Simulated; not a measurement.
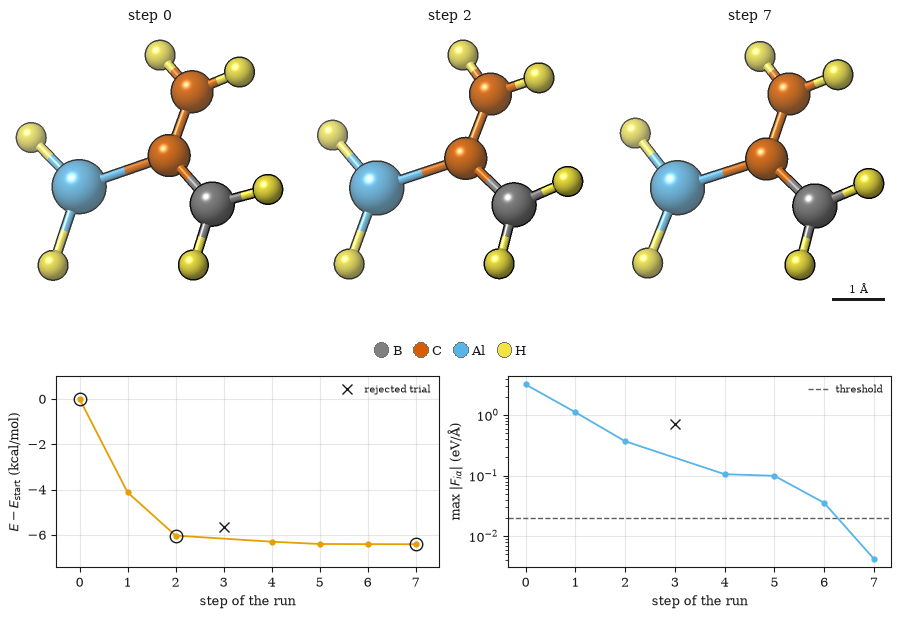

Frames of a relaxation of C₂H₆AlB, marked on the history of the run. The picture is a ball-and-stick view, seen at a tilt.

The run prepares the start of a later molecular dynamics calculation, from a guessed geometry.

All numbers below come from an electronic-structure code, RHF/def2-SVP. Settings: no spin polarisation; force threshold 0.02 eV/Å; at most 40 steps.

Q: What happens along the run?

A: The atom that moves furthest after the best rigid fit is an H atom (0.15 Å). By element the largest moves are H 0.15 Å, C 0.08 Å, B 0.07 Å, Al 0.05 Å. Near-neighbour distances that change, for instance: C–H 1.148 → 1.088 Å, B–C 1.506 → 1.564 Å, Al–H 1.638 → 1.581 Å, Al–C 2.012 → 1.961 Å. Among the angles between lasting bonds that change: C–Al–H 122.9° → 118.3°, C–Al–H 117.1° → 121.6°, C–C–H 118.9° → 123.3°. The energy falls by 6.41 kcal/mol in 6 accepted moves (7 points after the start). Largest force component: 3.2 eV/Å at the start, 0.0042 eV/Å at the end. The line search rejected the trial step at point 3 of the run, counted from 0. From step 0 to 2: an H atom moves most (0.16 Å), energy −6.03 kcal/mol. From step 2 to 7: an H atom moves most (0.09 Å), energy −0.38 kcal/mol.

Limits of the set-up: Hartree-Fock leaves out electron correlation.

The run behind this (10 atoms in its input) took 13 s on one thread of Arm Neoverse V1, with a peak memory of 0.15 GiB. The command was `dft run input.yaml --threads 1 --pin off --max-ram 2048MiB --backend cpu --events-out ev --progress --plain --runs-dir out`. The host was shared, so the time is rough. The program was a development build.
